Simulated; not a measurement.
A series of calculations on BNH5O2F

**1. Relaxation**

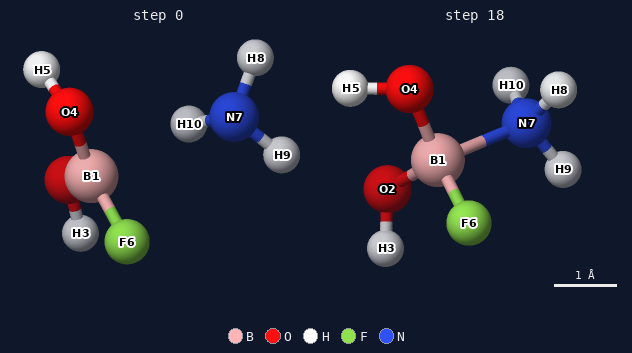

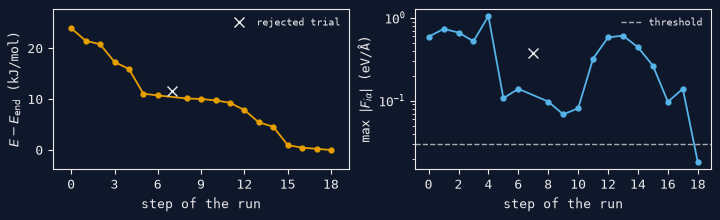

First and last geometry of a relaxation of BNH5O2F, with the history of the run. The picture is a ball-and-stick view, seen at a tilt.

The run was meant to prepare an end point of a later path (reaction) calculation, from a guessed geometry; whether the relaxed structure still is that end point isn't judged here.

Computed with RKS B3LYP-D4/def2-SVP.

Input
```yaml
crystal:
  periodic: [false, false, false]
  atoms:
    - { symbol: B, position_ang: [-0.098462, -0.399766, -0.083479] }
    - { symbol: O, position_ang: [-0.166042, -0.63087, 1.286434] }
    - { symbol: H, position_ang: [-1.080737, -0.624428, 1.595513] }
    - { symbol: O, position_ang: [1.057948, -0.560545, -0.764101] }
    - { symbol: H, position_ang: [1.794955, -0.769917, -0.180813] }
    - { symbol: F, position_ang: [-1.228622, -0.172459, -0.762206] }
    - { symbol: "N", position_ang: [0.178501, 2.191904, 0.786932] }
    - { symbol: H, position_ang: [1.01618, 2.77612, 0.86983] }
    - { symbol: H, position_ang: [-0.627796, 2.808285, 0.929354] }
    - { symbol: H, position_ang: [0.192676, 1.533175, 1.589635] }
basis:
  gaussian: { orbitals: def2-SVP }
hamiltonian:
  xc: b3lyp
  dispersion: d4
relax:
  f_tol: 0.03
  max_steps: 50
```

Launched with:
```bash
dft run input.yaml --threads 2 --pin off --max-ram 3072MiB --backend cpu --events-out ev --progress --plain --runs-dir out
```

### Did the run converge, and what did it change?

It converged. The energy falls by 23.9 kJ/mol in 17 accepted moves (18 points after the start). Largest force component: 0.59 eV/Å at the start, 0.018 eV/Å at the end. The line search rejected the trial step at point 7 of the run, counted from 0. The largest move after the best rigid fit is that of H8, 0.98 Å. Largest moves by element: H 0.98 Å, O 0.72 Å, B 0.67 Å, F 0.53 Å, N 0.40 Å. Among the contacts that change: B1–N7 2.748 → 1.719 Å, B1–F6 1.338 → 1.400 Å, B1–O4 1.351 → 1.413 Å, B1–O2 1.391 → 1.417 Å. New bonds form, among them: B1–N7 (2.75 → 1.72 Å). Bond angles that change, for instance: O2–B1–F6 119.1° → 113.4°, O2–B1–O4 121.2° → 116.0°, O4–B1–F6 119.2° → 116.2°.

Limits of the set-up: the start holds two separate molecules, 2.2 Å apart at their closest, whose relative position is a soft coordinate.

**2. Relaxation**

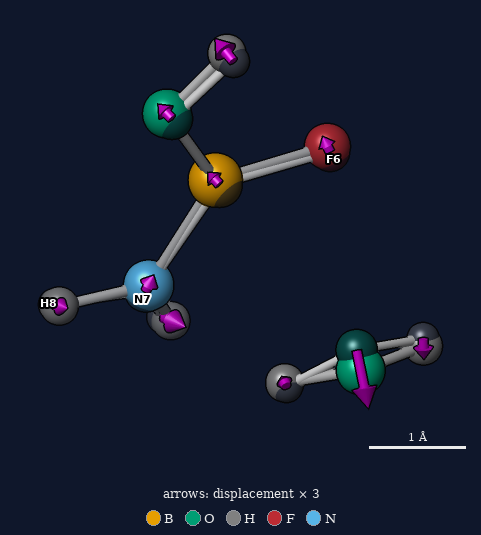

A relaxation of BNH₅O₂F. The starting structure is drawn faded, the final one solid; purple arrows show the displacements, 3 times their true length. The two geometries are superimposed by the best rigid fit.

A ball-and-stick model, seen at a tilt.

The run was meant to prepare an end point of a later path (reaction) calculation, from a guessed geometry; whether the relaxed structure still is that end point isn't judged here.

The calculation used RKS B3LYP-D4/def2-SVP.

Input file:
```yaml
crystal:
  periodic: [false, false, false]
  atoms:
    - { symbol: B, position_ang: [0.197819, 0.56625, -0.220255] }
    - { symbol: O, position_ang: [-0.185935, -0.388116, 2.182949] }
    - { symbol: H, position_ang: [-1.117468, -0.515915, 1.953927] }
    - { symbol: O, position_ang: [1.376882, -0.038332, -0.494663] }
    - { symbol: H, position_ang: [1.275279, -0.973206, -0.717154] }
    - { symbol: F, position_ang: [-0.984262, -0.012304, -0.509252] }
    - { symbol: "N", position_ang: [0.173604, 1.939745, 0.339845] }
    - { symbol: H, position_ang: [1.037569, 2.46779, 0.380291] }
    - { symbol: H, position_ang: [-0.652192, 2.514121, 0.219659] }
    - { symbol: H, position_ang: [-0.082695, 0.591467, 2.131752] }
basis:
  gaussian: { orbitals: def2-SVP }
hamiltonian:
  xc: b3lyp
  dispersion: d4
relax:
  f_tol: 0.03
  max_steps: 50
```

Command:
```bash
dft run input.yaml --threads 2 --pin off --max-ram 3072MiB --backend cpu --events-out ev --progress --plain --runs-dir out
```

Describe the change and its energy.

Answer. After 7 accepted moves (9 points after the start) the energy has fallen by 0.092 eV. The largest force component goes from 1.8 to 0.02 eV/Å. The line search rejected the trial steps at points 2, 6 of the run, counted from 0. The atom that moves furthest after the best rigid fit is O2 (0.22 Å). Largest moves by element: O 0.22 Å, H 0.12 Å, N 0.07 Å, F 0.07 Å, B 0.07 Å. Near-neighbour distances that change, for instance: B1–N7 1.484 → 1.417 Å, O2–H10 0.986 → 0.971 Å.

Limits of the set-up: the start holds two separate molecules, 2.3 Å apart at their closest, whose relative position is a soft coordinate.

**3. Path**

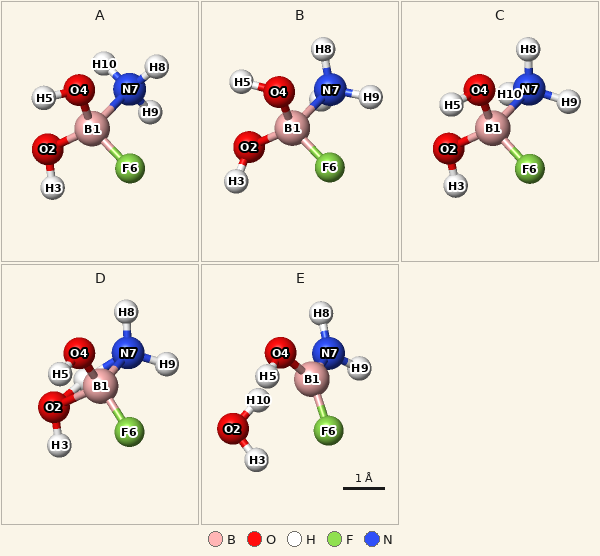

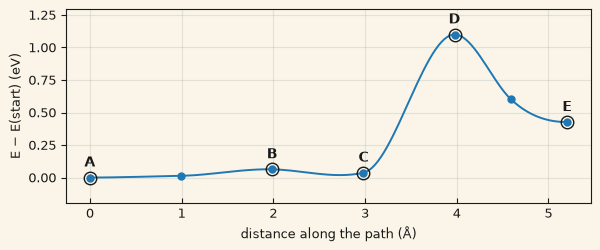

A search for the minimum-energy path of BNH₅O₂F by the nudged elastic band. Images are numbered from 0 (start) to 6 (end). Frames A to E are images 0, 2, 3, 4, 6. Style: ball-and-stick. Shown from a free direction.

Level of theory: RKS B3LYP-D4/def2-SVP. Set-up: 5 movable images; climbing image; force threshold 0.03 eV/Å; iteration limit 60; starting path through a guess of the saddle point.

What happens along the path, and what is the barrier?

The path has more than one stage, and so few images may leave a stage unresolved. Breaking: B1–O2 (1.42 → 1.65 at the top → 2.83 Å), N7–H10 (1.02 → 1.34 at the top → 2.20 Å). Forming: O2–H10 (2.66 → 1.20 at the top → 0.97 Å). The highest point, image 4, lies 1.10 eV above the start and 0.67 eV above the end; the end is at +0.43 eV relative to the start. The band converged in 27 iterations. The largest component of the band force went from 62 to 0.021 eV/Å. The climbing image converged on the top of the path. Its vibrational analysis gives one imaginary mode (1244i cm⁻¹), as a transition state must have.

Cost: 4.6 min on 2 threads of Arm Neoverse V1, with other jobs on the host, peak memory 0.17 GiB.
